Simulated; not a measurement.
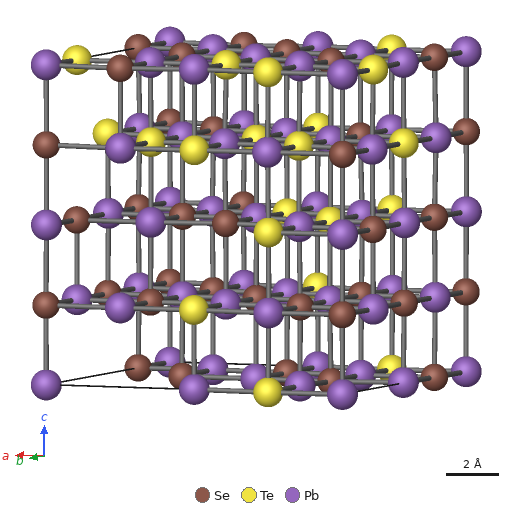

Starting structure of crystalline Se20Te12Pb32 (a generated structure). The picture is a ball-and-stick view of the cell of the calculation (origin shifted), seen from a free direction.

All numbers below come from DFT, PBEsol, PAW, plane waves.

(plane-wave cutoff 420 eV; k-point mesh 1 × 1 × 1; mesh shifted by (0.25, 0.25, 0.25); no spin polarisation; cell relaxed at fixed shape; force threshold 0.03 eV/Å; at most 80 steps)

```xyz
64
Lattice="12.4584 0.0000 0.0000 0.0000 12.4584 0.0000 0.0000 0.0000 12.4584" Properties=species:S:1:pos:R:3 pbc="T T T"
Se    3.1036    0.0128   12.4537
Se    3.0882   12.4453    6.2592
Se    3.1352    6.2433   12.4551
Se    9.3222    0.0127    0.0024
Se    9.3801   12.4558    6.2041
Se    9.3021    6.2239   12.4533
Se    0.0049    3.1004    0.0045
Se    6.2248    3.1373    0.0141
Se    6.2427    9.3227    0.0051
Se    6.2106    9.3677    6.2470
Se    0.0127   12.4509    9.3461
Se   12.4336    6.2305    3.1485
Se    6.2579    0.0052    3.1322
Se    6.2568    0.0123    9.3578
Se    6.2409    6.2334    3.1012
Se    3.1060    3.0932    3.1157
Se    3.1172    3.1149    9.3482
Se    3.1206    9.3867    3.1130
Se    3.1030    9.3599    9.3164
Se    9.3136    3.0992    9.3265
Te    3.1127    6.2458    6.2248
Te    9.3520    6.2368    6.2608
Te   12.4429    3.1170    6.2028
Te    0.0201    9.3301    0.0009
Te   12.4460    9.3560    6.2214
Te    6.2344    3.1451    6.2425
Te   12.4449    0.0123    3.1068
Te   12.4153    6.2111    9.3224
Te    6.2134    6.2672    9.3256
Te    9.3304    3.1276    3.1021
Te    9.3432    9.3202    3.1095
Te    9.3445    9.3603    9.3476
Pb   12.4464   12.4493   12.4382
Pb    0.0100    0.0355    6.2272
Pb   12.4309    6.2216    0.0070
Pb    0.0305    6.2133    6.2526
Pb    6.2311   12.4424    0.0152
Pb    6.2039   12.4243    6.2258
Pb    6.2250    6.2411   12.4555
Pb    6.2733    6.2355    6.2182
Pb    3.0976    3.1079   12.4484
Pb    3.1024    3.1105    6.2153
Pb    3.1081    9.3442   12.4470
Pb    3.0865    9.3683    6.2076
Pb    9.3473    3.1670    0.0093
Pb    9.3292    3.0960    6.2405
Pb    9.3178    9.3595   12.4379
Pb    9.3725    9.3452    6.2324
Pb    3.1495    0.0016    3.0913
Pb    3.1032    0.0305    9.3803
Pb    3.1141    6.2582    3.1037
Pb    3.1421    6.2442    9.3174
Pb    9.2990   12.4542    3.1243
Pb    9.3680   12.4398    9.3521
Pb    9.3456    6.2307    3.1149
Pb    9.3185    6.2113    9.3696
Pb   12.4490    3.1001    3.1373
Pb    0.0145    3.1155    9.3360
Pb    0.0239    9.3718    3.1354
Pb   12.4565    9.3422    9.3675
Pb    6.2173    3.1009    3.1353
Pb    6.2657    3.1141    9.3788
Pb    6.2085    9.3648    3.1281
Pb    6.2326    9.3240    9.3546
```

### Predict the outcome.

After 3 geometry steps the energy has fallen by 15.0 meV per atom. The largest force component goes from 0.63 to 0.019 eV/Å. Pressure: 0.35 GPa at the start and 0.00 GPa at the end. The largest move relative to the cell is that of Pb57, 0.19 Å along [3 2 −3]. By element the largest moves are Pb 0.19 Å, Se 0.08 Å, Te 0.05 Å. The volume changes by +0.3 %, with a = b = c 12.458 → 12.472 Å (+0.1 %). Among the contacts that change: Te29–Pb64 3.057 → 3.203 Å, Te25–Pb48 3.073 → 3.219 Å, Te23–Pb57 3.066 → 3.209 Å, Se10–Pb48 3.162 → 3.028 Å. Bond angles that change, for instance: Te24–Pb60–Te25 179.8° → 174.4°, Te31–Pb48–Te32 178.9° → 174.1°, Pb36–Te25–Pb59 90.9° → 86.1°. The space group stays P1 (No. 1).

Step by step:

```
step  E − E(0), meV/atom  largest force component, eV/Å  pressure, GPa  volume, Å³/atom
   0                0.00                         0.6333           0.35           30.214
   1              -13.57                         0.1898          -0.35           30.537
   2              -15.03                         0.0194           0.00           30.315
   3              -15.05                         0.0194           0.00           30.315
```

After the run, drawn alike:

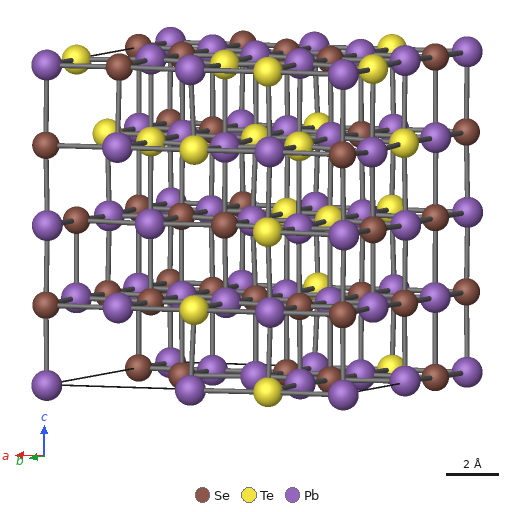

Cost: the run behind this (64 atoms in its input) took 16 s of wall time on one NVIDIA H100 GPU, with 4 threads of AMD EPYC 7R13. Launch command: `dft run in.yaml --threads 4 --pin off --max-ram 61750MiB --runs-dir r --events-out ev --progress --plain --backend cuda --devices 0, --max-vram 37GiB`. The host was shared with other jobs. The program was a development build.
